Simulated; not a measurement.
**Run report: LaZn, single-point calculation**

The run: single-point calculation of LaZn (Pm-3m, 2 atoms in the cell). Method and program: DFT, r2SCAN, dispersion d4, plane waves, PAW, no spin polarisation.

The structure was built on a prototype by a generator; it need not be a known phase. Figures and captions count atoms from 1; the log counts them from 0 in places.

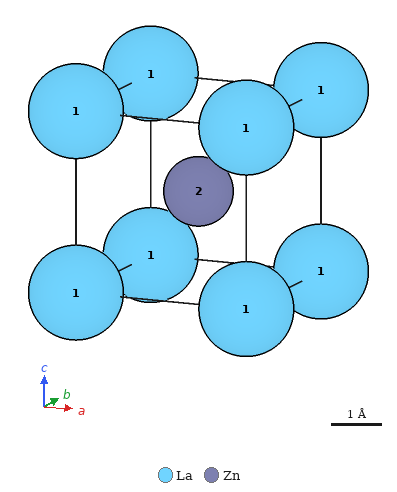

Fig. 1: The structure (spheres-only view of the cell of the calculation, seen slightly off an axis; atoms are numbered from 1 in the order of the input). An atom can appear more than once, as a periodic image.

## Input
```yaml
crystal:
  lattice:
    - [3.7500005926, 0.0, 0.0]
    - [0.0, 3.7500005926, 0.0]
    - [0.0, 0.0, 3.7500005926]
  atoms:
    - { symbol: La, position: [0.0, 0.0, 0.0] }
    - { symbol: Zn, position: [0.5, 0.5, 0.5] }
basis:
  ecutwfc: 500
  ecutrho_ratio: 4
kpoints:
  mp_grid: { grid: [10, 10, 10] }
hamiltonian:
  xc: r2scan
  dispersion: d4
scf:
  occupations: { method: gaussian, width: 0.05 }
output:
  forces: true
  stress: true
  write_density: true
  write_potential: true
  elf: true
  volumetric_format: npy
```

Run on 4 threads of Arm Neoverse V1, 24 GiB of memory available, shared host.

Run as:
```bash
dft run input.yaml --threads 4 --pin off --max-ram 9216MiB --backend cpu --events-out ev --progress --plain --runs-dir out
```

## Log
```
Engine: dft, aarch64-unknown-linux-gnu
Pseudopotentials: kind: paw
Pseudopotential: La, paw, valence charge 11, recommended cutoff 500 eV (meta_gga), La.paw
Pseudopotential: Zn, paw, valence charge 12, recommended cutoff 500 eV (meta_gga), Zn.paw
Functional definition: r2SCAN
  parameter k0 = 0.174
  parameter k1 = 0.065
  parameter a1 = 4.9479
  exchange = r2scan_x(k0 = k0, k1 = k1, a1 = a1)
  correlation = r2scan_c
Crystal: 2 atoms, lattice volume = 52.734 Å³
Basis set: ecut = 500 eV, 1357 PW (Γ), exchange–correlation on 120×120×120 points (64 copies of the dense FFT grid, shifted against one another)
Bands: 16, of which v1, the nominal top of the filled ones, is band 12 counted from 1 (11 counted from 0)
Symmetry: 48 space group operations
Space group: Pm-3m (ITA 221), of the structure as read, at distance tolerance 3.8e-5 Å
k-points: 56 of 1000
Non-local potential: La, projectors of the file, l = 0: 3, l = 1: 2, l = 2: 2, l = 3: 3
Non-local potential: Zn, projectors of the file, l = 0: 2, l = 1: 2, l = 2: 3, l = 3: 1
PAW form: soft (Blöchl's): semilocal exchange-correlation on the pseudo side does not see the compensation charge
PAW frozen core: La, regenerated for the run's functional (the file was generated under x = pbe(κ = 0.804, μ = 0.2195149727645171), c = pbe(β = 0.06672455060314922))
PAW frozen core: Zn, regenerated for the run's functional (the file was generated under x = pbe(κ = 0.804, μ = 0.2195149727645171), c = pbe(β = 0.06672455060314922))
PAW one-centre angular grid: La, 974 points (default); XC on 160 Gauss nodes
PAW one-centre angular grid: Zn, 590 points (default); XC on 261 of its mesh's 2673 points in the sphere
Initial density: superposition of atomic densities (neutral atoms: chi_scale 0, normalization atom), corrected by the library's trained network
Initial wavefunctions: pseudopotential atomic-orbital guess
Functional: x = r2scan, c = r2scan; τ floored in thin density (d = 2e-4 eV/Å³)
SCF iter   1: F=—  HF=-9591.146703 eV  |F-HF|=—  |Δ(HF+E_count)|=         —  Δρ=1.36e-2  dr2=9.87e-2  dr2_τ=2.57e-3  ethr=1.77e-3  ⟨swp⟩=5.0  Hψ=4170  notcnv=0
preconditioner: auto → Resta (q_TF=auto, 2.376 Å⁻¹)  ε∞=5.6  [insulator: Δε(μ)=0.055 eV  Ē_g=10.909 eV  σ=0.050 eV  W_gap=0.54  n_scr=18 (ndim 8)  ℏωp=23.4 eV  f_vac=0.000  D(μ)=1.73/eV (n_scr^D=18)  ε∞_Penn≈5.6]
SCF iter   2: F=—  HF=-9591.192098 eV  |F-HF|=—  |Δ(HF+E_count)|=   4.54e-2  Δρ=4.26e-3  dr2=1.19e-2  dr2_τ=5.04e-4  ethr=4.29e-4  ⟨swp⟩=3.1  Hψ=2242  notcnv=0  defer=14
preconditioner: auto → Kerker (q_TF=auto, 2.376 Å⁻¹)  [metal: Δε(μ)=0.034 eV  Ē_g=10.561 eV  σ=0.050 eV  W_gap=0.37  n_scr=18 (ndim 8)  ℏωp=23.4 eV  f_vac=0.000  D(μ)=1.88/eV (n_scr^D=18)]
SCF iter   3: F=—  HF=-9591.187927 eV  |F-HF|=—  |Δ(HF+E_count)|=   4.17e-3  Δρ=3.02e-3  dr2=9.09e-3  dr2_τ=8.45e-5  ethr=5.18e-5  ⟨swp⟩=2.0  Hψ=1723  notcnv=0  defer=14
SCF iter   4: F=—  HF=-9591.186612 eV  |F-HF|=—  |Δ(HF+E_count)|=   1.32e-3  Δρ=1.11e-3  dr2=1.53e-3  dr2_τ=1.25e-5  ethr=3.95e-5  ⟨swp⟩=2.6  Hψ=1416  notcnv=0  defer=14
SCF iter   5: F=—  HF=-9591.186518 eV  |F-HF|=—  |Δ(HF+E_count)|=   9.41e-5  Δρ=3.29e-4  dr2=1.09e-4  dr2_τ=3.86e-7  ethr=6.65e-6  ⟨swp⟩=2.7  Hψ=1898  notcnv=0  defer=14
SCF iter   6: F=—  HF=-9591.186519 eV  |F-HF|=—  |Δ(HF+E_count)|=   1.34e-6  Δρ=6.06e-5  dr2=1.48e-6  dr2_τ=1.89e-8  ethr=4.74e-7  ⟨swp⟩=2.4  Hψ=1540  notcnv=0  defer=14
SCF iter   7: F=—  HF=-9591.186521 eV  |F-HF|=—  |Δ(HF+E_count)|=   1.12e-6  Δρ=1.74e-5  dr2=2.20e-7  dr2_τ=1.75e-9  ethr=6.45e-9  ⟨swp⟩=2.2  Hψ=1281  notcnv=0  defer=14
SCF iter   8: F=-9591.186521 eV  HF=-9591.186521 eV  |F-HF|=2.66e-9  |Δ(HF+E_count)|=   7.71e-8  Δρ=2.70e-6  dr2=2.92e-9  dr2_τ=3.82e-11  ethr=4.35e-10  ⟨swp⟩=10.6  Hψ=6909  notcnv=0
SCF 1 converged in 8 iterations: F = -9591.186521 eV  dr2 = 2.92e-9
  greatest PAW one-centre occupation: 0.982 electrons in one spin orbital (limit 2), on the Zn atom at site 1 (counted from 0), in its partial waves of l = 2
```

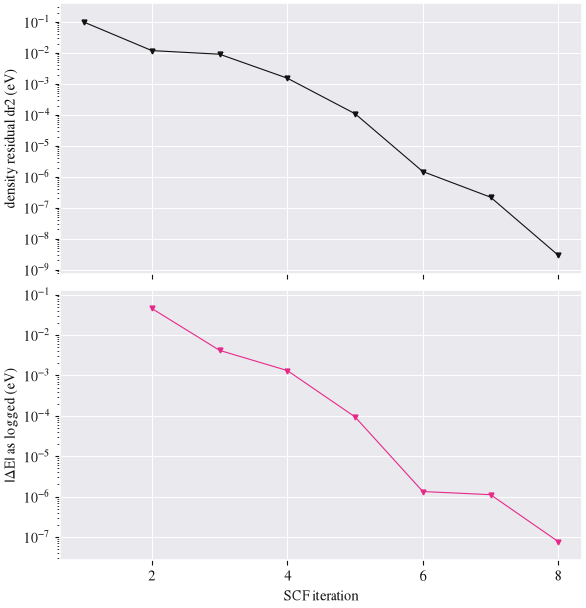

Fig. 2: Convergence of the self-consistent field: density residual dr2 and size of the energy change against the SCF iteration. The residual falls at every step.

```
SCF converged after 8 iterations
Free energy (F): -9591.186521 eV
Harris-Foulkes:  -9591.186521 eV  (|F-HF|=2.66e-9)
Internal energy: -9591.184281 eV  (E = F + TS)
E sigma→0 (E₀):  -9591.185401 eV
Entropy (-TS):   -0.002240 eV (-1.120 meV/atom)
Fermi energy:    10.853075 eV
--- Per-component energies (eV) ---
  E_band       = -5.866206
  E_kinetic    = 322.205470
  E_local      = -2094.121912  (includes V_loc(G=0)·N_el)
  E_nonlocal   = 705.821934
  E_hartree    = 863.602255
  E_xc         = -256.332459
  E_vxc        = -214.714096  (∫ρ·V_xc dr)
  E_paw        = -7282.003949  (= ΣΔE_a)
  E_vpaw       = -463.778426  (= ΣTr[D̂ρ^β])
  E_aug_tail   = -0.000031  (compensation charges beyond the density's cutoff)
  E_vtau       = 11.514788  (kinetic-family band-sum trace: ∫τ·v_τ [+ j·A + Jᵃ·Aᵃ] dr)
  E_ewald      = -1850.056421
  E_disp       = -0.185063  (pairwise vdW)
  E_core_change = -0.114106  (= ΣΔE_core)
  E_smearing   = -0.002240  (= −TS)
  E_closure    = 0.000000  (closes the sum)
  Σ components = -9591.186521   (vs F -9591.186521, Δ=0.00e0)
--- Forces (eV/Å), atoms counted from 1 ---
  atom   1  La    -0.00000000     0.00000000    -0.00000000
  atom   2  Zn     0.00000000    -0.00000000    -0.00000000
  max |Σ_I F_I| component: 1.82e-29 eV/Å
--- Stress (GPa, compression-positive) ---
       -0.364481       0.000000      -0.000000
        0.000000      -0.364481       0.000000
       -0.000000       0.000000      -0.364481
  P = ⅓ Tr σ = -0.3645 GPa (-3.645 kbar)
--- Band table (eV; the first three rows and the last of 56) ---
  k-point 0: bands = ["-23.2034", "-6.1441", "-6.1441", "-6.1441", "3.4987", "3.4987", "3.6627", "3.6627", "3.6627", "4.4545", "10.4850", "10.4850", "12.8034", "12.8034", "12.8034", "12.9921"]
  k-point 1: bands = ["-23.1966", "-6.2332", "-6.1367", "-6.1367", "3.5034", "3.5179", "3.6626", "3.6626", "3.6639", "4.6217", "10.5280", "10.5577", "12.7049", "12.7793", "12.7793", "12.9706"]
  k-point 2: bands = ["-23.1786", "-6.4571", "-6.1173", "-6.1173", "3.5157", "3.5669", "3.6624", "3.6624", "3.6668", "5.0877", "10.5286", "10.6490", "12.5415", "12.6750", "12.6750", "12.9066"]
  k-point 55: bands = ["-22.9956", "-6.7076", "-6.7076", "-6.7076", "3.6576", "3.6576", "3.6576", "3.7734", "3.7734", "8.5384", "8.5384", "8.5384", "9.1980", "13.0338", "13.0338", "13.0338"]
```

## File rho_z.tsv
```
# z_ang	rho[e/angstrom^3]
# format = dft-planar-average/11
# lattice	3.750000593	0.000000000	0.000000000
# lattice	0.000000000	3.750000593	0.000000000
# lattice	0.000000000	0.000000000	3.750000593
# sites	2
# site	57	0.000000000	0.000000000	0.000000000
# site	30	1.875000296	1.875000296	1.875000296
0.000000	4.486864e-1
0.125000	4.444628e-1
0.250000	4.319026e-1
0.375000	4.105755e-1
0.500000	3.786189e-1
0.625000	3.357321e-1
0.750000	2.870618e-1
0.875000	2.429538e-1
1.000000	2.145765e-1
1.125000	2.092708e-1
1.250000	2.326685e-1
1.375000	3.019666e-1
1.500000	4.576798e-1
1.625000	7.308099e-1
1.750000	1.044258e0
1.875000	1.190676e0
2.000000	1.044258e0
2.125000	7.308099e-1
2.250000	4.576798e-1
2.375000	3.019666e-1
2.500000	2.326685e-1
2.625000	2.092708e-1
2.750000	2.145765e-1
2.875000	2.429538e-1
3.000000	2.870618e-1
3.125000	3.357321e-1
3.250001	3.786189e-1
3.375001	4.105755e-1
3.500001	4.319026e-1
3.625001	4.444628e-1
```

## File v_z.tsv
```
# z_ang	v_es[eV]	v_tot[eV]
# format = dft-planar-average/11
# xc	r2scan
# density_cutoff_ev	2000
# datasets	La=:simpson_from_first_knot:soft:shift=0	Zn=:simpson_from_first_knot:soft:shift=0
# lattice	3.750000593	0.000000000	0.000000000
# lattice	0.000000000	3.750000593	0.000000000
# lattice	0.000000000	0.000000000	3.750000593
# sites	2
# site	57	0.000000000	0.000000000	0.000000000
# site	30	1.875000296	1.875000296	1.875000296
0.000000	3.918272e-1	-1.112457e1
0.125000	4.169321e-1	-1.108959e1
0.250000	6.013299e-1	-1.079688e1
0.375000	1.156583e0	-1.005783e1
0.500000	2.200775e0	-8.837640e0
0.625000	3.684839e0	-7.154631e0
0.750000	5.380564e0	-5.082602e0
0.875000	6.930590e0	-3.171317e0
1.000000	7.858305e0	-1.991835e0
1.125000	8.052894e0	-1.590202e0
1.250000	7.803421e0	-1.945988e0
1.375000	7.347127e0	-2.726377e0
1.500000	6.822820e0	-3.748631e0
1.625000	6.340084e0	-4.585904e0
1.750000	6.008579e0	-5.154551e0
1.875000	5.891016e0	-5.483422e0
2.000000	6.008579e0	-5.154551e0
2.125000	6.340084e0	-4.585904e0
2.250000	6.822820e0	-3.748631e0
2.375000	7.347127e0	-2.726377e0
2.500000	7.803421e0	-1.945988e0
2.625000	8.052894e0	-1.590202e0
2.750000	7.858305e0	-1.991835e0
2.875000	6.930590e0	-3.171317e0
3.000000	5.380564e0	-5.082602e0
3.125000	3.684839e0	-7.154631e0
3.250001	2.200775e0	-8.837640e0
3.375001	1.156583e0	-1.005783e1
3.500001	6.013299e-1	-1.079688e1
3.625001	4.169321e-1	-1.108959e1
```

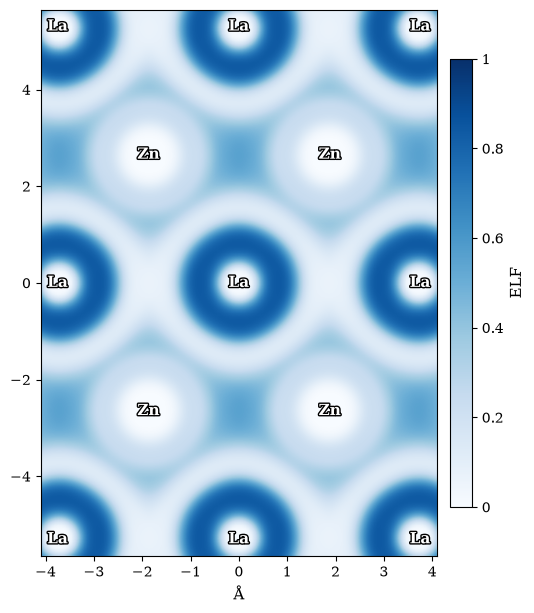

Fig. 3: Electron localisation function on the (101) plane of the conventional cell. La–Zn (3.25 Å): the ELF is about 0.15 at the midpoint (no shared electron pair). The strong features right at La lie inside the PAW spheres (semicore, d or f shells) and say nothing about bonding. The fields are those of the smooth PAW valence density.

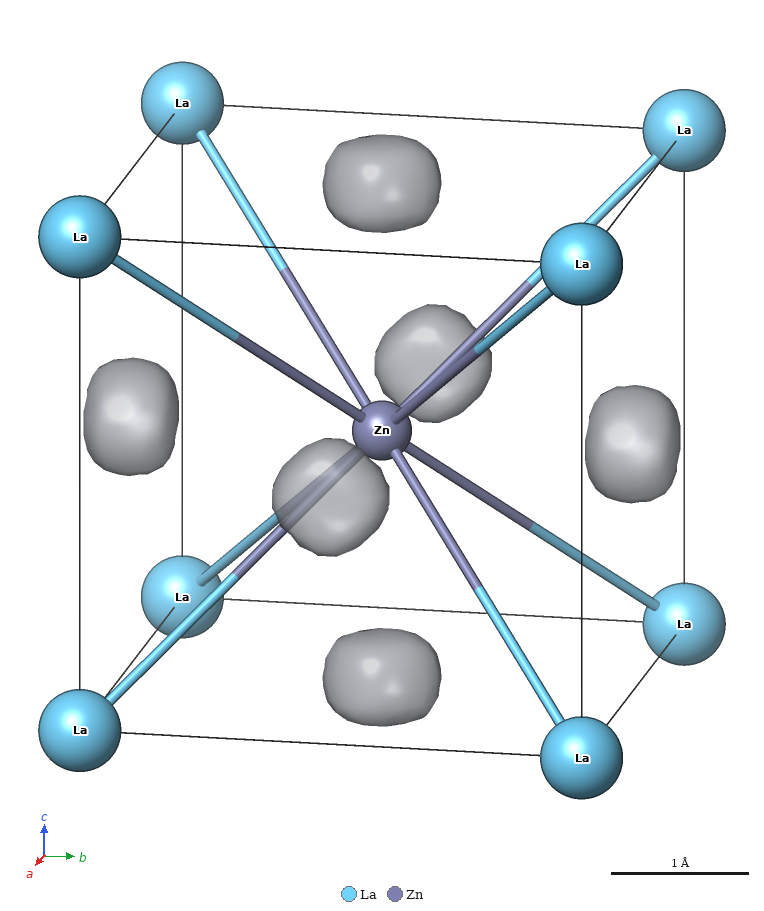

Fig. 4: Isosurface of the electron localisation function at 0.5 (grey), seen slightly off an axis. Only the valence region is drawn (cores and ρ < 0.01 e/Å³ removed). Sticks mark near contacts. The outline is the cell set on symmetry axes. Values along the shortest contacts: La–Zn (3.25 Å): the ELF is about 0.15 at the midpoint; no shared electron pair.

## Results in brief

| quantity | value |
| --- | --- |
| outcome | converged |
| space group (tolerance 0.01 Å) | Pm-3m (221) |
| electrons treated | 23 |
| free energy | −9591.1865 eV |
| Fermi energy | 10.853 eV |
| pressure | −0.36 GPa |
| largest force (length of the vector) | under 0.001 eV/Å |
| wall time | 3.5 s (CPU time 11 s) |
| peak memory | 0.51 GiB |

## Remarks

Settings chosen away from the usual ones: hamiltonian.dispersion = "d4".
